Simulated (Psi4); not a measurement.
# SiN$_{2}$H$_{4}$ (charge −1): single-point calculation (part 1 of 2)

The run: single-point calculation of SiN$_{2}$H$_{4}$ (Si(NH2)2), charge −1, multiplicity 2. Method and program: M06-2X/aug-cc-pVDZ, UKS (Psi4 1.11).

The geometry is that of the parent species in another charge or spin state. The geometry comes from this level: GFN2-xTB.

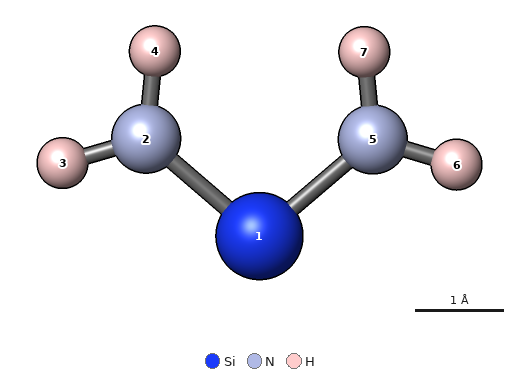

The input geometry (ball-and-stick view, seen on its broad side; atoms are numbered from 1 in the order of the input).

## Input (job.in)
```
memory 1.6 GB

molecule system {
  -1 2
  Si     0.009630     0.880650    -0.762080
  N      1.303790     0.016250    -0.035980
  H      2.268610     0.210470    -0.236220
  H      1.196400    -0.748430     0.617520
  N     -1.302450     0.053850    -0.024690
  H     -2.263120     0.292130    -0.197200
  H     -1.212860    -0.704930     0.638650
  symmetry c1
  no_reorient
  no_com
}

set basis aug-cc-pVDZ
set reference uks
set puream true
set e_convergence 1e-09
set d_convergence 1e-08
set scf_type pk
set dft_radial_points 99
set dft_spherical_points 590
set maxiter 200

result, w = energy('m06-2x', return_wfn=True)
oeprop(w, 'MULLIKEN_CHARGES', 'DIPOLE', 'WIBERG_LOWDIN_INDICES', title='M06-2X')
print_variables()
```

Launched with:
```bash
psi4 -i job.in -o job.out -n 1
```

## What the program printed
```
Psi4 1.11 release

   => Loading Basis Set <=

    Name: AUG-CC-PVDZ
    Role: ORBITAL
    Keyword: BASIS

         ---------------------------------------------------------
                                   SCF
                              UKS Reference
                        1 Threads,   1525 MiB Core
         ---------------------------------------------------------

  ==> Geometry <==

    Molecular point group: c1
    Full point group: C1

    Geometry (in Angstrom), charge = -1, multiplicity = 2:

       Center              X                  Y                   Z               Mass
    ------------   -----------------  -----------------  -----------------  -----------------
         SI           0.009630000000     0.880650000000    -0.762080000000    27.976926534650
         N            1.303790000000     0.016250000000    -0.035980000000    14.003074004430
         H            2.268610000000     0.210470000000    -0.236220000000     1.007825032230
         H            1.196400000000    -0.748430000000     0.617520000000     1.007825032230
         N           -1.302450000000     0.053850000000    -0.024690000000    14.003074004430
         H           -2.263120000000     0.292130000000    -0.197200000000     1.007825032230
         H           -1.212860000000    -0.704930000000     0.638650000000     1.007825032230

  Running in c1 symmetry.

  Rotational constants: A =      0.42049  B =      0.27705  C =      0.16701 [cm^-1]
  Rotational constants: A =  12606.06435  B =   8305.65624  C =   5006.87252 [MHz]
  Nuclear repulsion =  103.309387026185647

  Charge       = -1
  Multiplicity = 2
  Electrons    = 33
  Nalpha       = 17
  Nbeta        = 16

  ==> Algorithm <==

  SCF Algorithm Type is PK.
  DIIS enabled.
  MOM disabled.
  Fractional occupation disabled.
  Guess Type is SAD.
  Energy threshold   = 1.00e-09
  Density threshold  = 1.00e-08
  Integral threshold = 1.00e-12

  ==> Primary Basis <==

  Basis Set: AUG-CC-PVDZ
    Blend: AUG-CC-PVDZ
    Number of shells: 49
    Number of basis functions: 109
    Number of Cartesian functions: 115
    Spherical Harmonics?: true
    Max angular momentum: 2

  ==> DFT Potential <==

   => LibXC <=

    Version 7.1.2

   => Composite Functional: M06-2X <=

    Deriv               =              1
    GGA                 =           TRUE
    Meta                =           TRUE

    Exchange Hybrid     =           TRUE
    MP2 Hybrid          =          FALSE

   => Exchange Functionals <=

    1.0000   XC_HYB_MGGA_X_M06_2X

   => Exact (HF) Exchange <=

    0.5400               HF

   => Correlation Functionals <=

    1.0000   XC_MGGA_C_M06_2X

   => LibXC Density Thresholds  <==

    XC_MGGA_C_M06_2X:  1.00E-12
    XC_HYB_MGGA_X_M06_2X:  1.00E-15

   => Molecular Quadrature <=

    Radial Scheme          =       TREUTLER
    Pruning Scheme         =           NONE
    Nuclear Scheme         =       TREUTLER

    Blocking Scheme        =         OCTREE
    BS radius alpha        =              1
    Pruning alpha          =              1
    Radial Points          =             99
    Spherical Points       =            590
    Total Points           =         393093
    Total Blocks           =           2840
    Max Points             =            256
    Max Functions          =            109
    Weights Tolerance      =       1.00E-15

  ==> Integral Setup <==

  Using in-core PK algorithm.
   Calculation information:
      Number of atoms:                   7
      Number of AO shells:              49
      Number of primitives:            131
      Number of atomic orbitals:       115
      Number of basis functions:       109

      Integral cutoff                 1.00e-12
      Number of threads:                 1

  Performing in-core PK
  Using 35946020 doubles for integral storage.
  We computed 750210 shell quartets total.
  Whereas there are 750925 unique shell quartets.

  ==> DiskJK: Disk-Based J/K Matrices <==

    J tasked:                  Yes
    K tasked:                  Yes
    wK tasked:                  No
    Memory [MiB]:             1076
    Schwarz Cutoff:          1E-12

  Cached 2.3% of DFT collocation blocks in 0.067 [GiB].

  Minimum eigenvalue in the overlap matrix is 6.8365402974E-04.
  Reciprocal condition number of the overlap matrix is 7.2541327681E-05.
    Using symmetric orthogonalization.

  ==> Pre-Iterations <==

  SCF Guess: Superposition of Atomic Densities via on-the-fly atomic UHF (no occupation information).

   -------------------------
    Irrep   Nso     Nmo
   -------------------------
     A        109     109
   -------------------------
    Total     109     109
   -------------------------

  ==> Iterations <==

                        Total Energy        Delta E     RMS |[F,P]|

   @UKS iter SAD:  -400.70919198197544   -4.00709e+02   0.00000e+00
   @UKS iter   1:  -400.79884597560175   -8.96540e-02   9.50817e-03 ADIIS/DIIS
   @UKS iter   2:  -398.64357610693816    2.15527e+00   1.67281e-02 ADIIS/DIIS
   @UKS iter   3:  -401.30944653285206   -2.66587e+00   1.51648e-03 ADIIS/DIIS
   @UKS iter   4:  -401.33911373567389   -2.96672e-02   4.44444e-04 ADIIS/DIIS
   @UKS iter   5:  -401.34265167091723   -3.53794e-03   2.18008e-04 ADIIS/DIIS
   @UKS iter   6:  -401.34430211013529   -1.65044e-03   1.65342e-04 ADIIS/DIIS
   @UKS iter   7:  -401.34515383140354   -8.51721e-04   6.62919e-05 DIIS
   @UKS iter   8:  -401.34536878675470   -2.14955e-04   2.18436e-05 DIIS
   @UKS iter   9:  -401.34538930093697   -2.05142e-05   1.10252e-05 DIIS
   @UKS iter  10:  -401.34539251704757   -3.21611e-06   4.77168e-06 DIIS
   @UKS iter  11:  -401.34539626435776   -3.74731e-06   3.48865e-06 DIIS
   @UKS iter  12:  -401.34539948564031   -3.22128e-06   3.78882e-06 DIIS
   @UKS iter  13:  -401.34539088158493    8.60406e-06   2.68298e-06 DIIS
   @UKS iter  14:  -401.34539042468350    4.56901e-07   2.60763e-06 DIIS
   @UKS iter  15:  -401.34538963167580    7.93008e-07   2.50050e-06 DIIS
   @UKS iter  16:  -401.34538590664903    3.72503e-06   1.74494e-06 DIIS
   @UKS iter  17:  -401.34538269955431    3.20709e-06   8.78876e-07 DIIS
   @UKS iter  18:  -401.34538252087248    1.78682e-07   2.56571e-07 DIIS
   @UKS iter  19:  -401.34538251179049    9.08199e-09   8.37892e-08 DIIS
   @UKS iter  20:  -401.34538251148876    3.01725e-10   3.48454e-08 DIIS
   @UKS iter  21:  -401.34538251154282   -5.40581e-11   2.42929e-08 DIIS
   @UKS iter  22:  -401.34538251163389   -9.10632e-11   1.68130e-08 DIIS
   @UKS iter  23:  -401.34538251171688   -8.29914e-11   1.25486e-08 DIIS
   @UKS iter  24:  -401.34538251178600   -6.91216e-11   8.66497e-09 DIIS
  Energy and wave function converged.

  ==> Post-Iterations <==

   Electrons on quadrature grid:
      Nalpha   =   17.0000592094 ; deviation = 5.921e-05
      Nbeta    =   16.0000000989 ; deviation = 9.890e-08
      Ntotal   =   33.0000593083 ; deviation = 5.931e-05

   @Spin Contamination Metric:   2.932678846E-03
   @S^2 Expected:                7.500000000E-01
   @S^2 Observed:                7.529326788E-01
   @S   Expected:                5.000000000E-01
   @S   Observed:                5.000000000E-01

    Orbital Energies [Eh]
    ---------------------

    Alpha Occupied:

       1A    -66.845213     2A    -14.578480     3A    -14.578408
       4A     -5.369836     5A     -3.677971     6A     -3.676890
       7A     -3.674811     8A     -0.807469     9A     -0.776680
      10A     -0.435489    11A     -0.417318    12A     -0.390717
      13A     -0.311506    14A     -0.213730    15A     -0.163081
      16A     -0.103595    17A      0.067263

    Alpha Virtual:

      18A      0.103539    19A      0.114459    20A      0.128198
      21A      0.141423    22A      0.160887    23A      0.170120
      24A      0.183181    25A      0.198765    26A      0.235650
      27A      0.238496    28A      0.263589    29A      0.265847
      30A      0.270099    31A      0.271174    32A      0.291957
      33A      0.300111    34A      0.308143    35A      0.360754
      36A      0.363866    37A      0.371697    38A      0.378945
      39A      0.403134    40A      0.409034    41A      0.434308
      42A      0.458250    43A      0.497008    44A      0.507535
      45A      0.508689    46A      0.510047    47A      0.549551
      48A      0.549646    49A      0.554720    50A      0.559682
      51A      0.601149    52A      0.605251    53A      0.609847
      54A      0.626648    55A      0.667542    56A      0.674770
      57A      0.686133    58A      0.712655    59A      0.731405
      60A      0.739488    61A      0.749776    62A      0.757251
      63A      0.804103    64A      0.818773    65A      0.833797
      66A      0.881866    67A      0.916212    68A      0.959253
      69A      0.993079    70A      1.009235    71A      1.026968
      72A      1.063872    73A      1.080739    74A      1.185384
      75A      1.217950    76A      1.284304    77A      1.287722
      78A      1.334851    79A      1.344908    80A      1.409251
      81A      1.496605    82A      1.792942    83A      1.924073
      84A      1.929380    85A      1.979121    86A      1.995863
      87A      2.000136    88A      2.009458    89A      2.026202
      90A      2.119439    91A      2.158075    92A      2.188424
      93A      2.277582    94A      2.281494    95A      2.344002
      96A      2.359144    97A      2.380567    98A      2.452379
      99A      2.455781   100A      2.549170   101A      2.585292
     102A      2.645415   103A      2.661563   104A      2.822939
     105A      2.830412   106A      3.148986   107A      3.163608
     108A      3.356093   109A      3.365684

    Beta Occupied:

       1A    -66.844095     2A    -14.577407     3A    -14.577335
       4A     -5.369511     5A     -3.676563     6A     -3.674628
       7A     -3.674578     8A     -0.803544     9A     -0.772803
      10A     -0.431495    11A     -0.415077    12A     -0.389327
      13A     -0.309511    14A     -0.202217    15A     -0.151953
      16A     -0.091886

    Beta Virtual:
```

The Psi4 run behind this (7 atoms in its input) needed 92 s on one thread of Intel Xeon 6975P-C (Granite Rapids). The host was shared with other jobs, which can slow a run.
